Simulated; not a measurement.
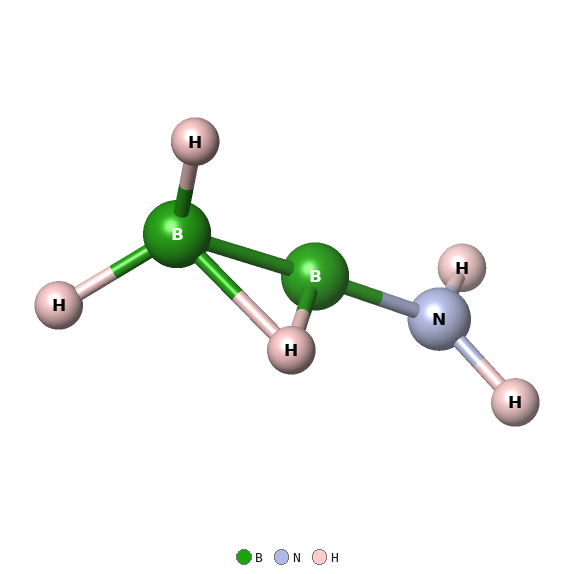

Computed geometry: PBE0-D4/def2-TZVP optimisation. No frequency run is at hand to confirm it as a minimum. Level of theory: RKS PBE0-D4/def2-TZVP.

Predict the main results.

The species is B2H5N.
- dipole moment: 3.96 D
- dispersion correction: −7.2 kJ/mol

Time and hardware: the PBE0-D4/def2-TZVP run behind this (8 atoms in its input) took 12 s of wall time on 2 threads of Arm Neoverse V1. The host was shared, so the time is rough. The program was a development build.
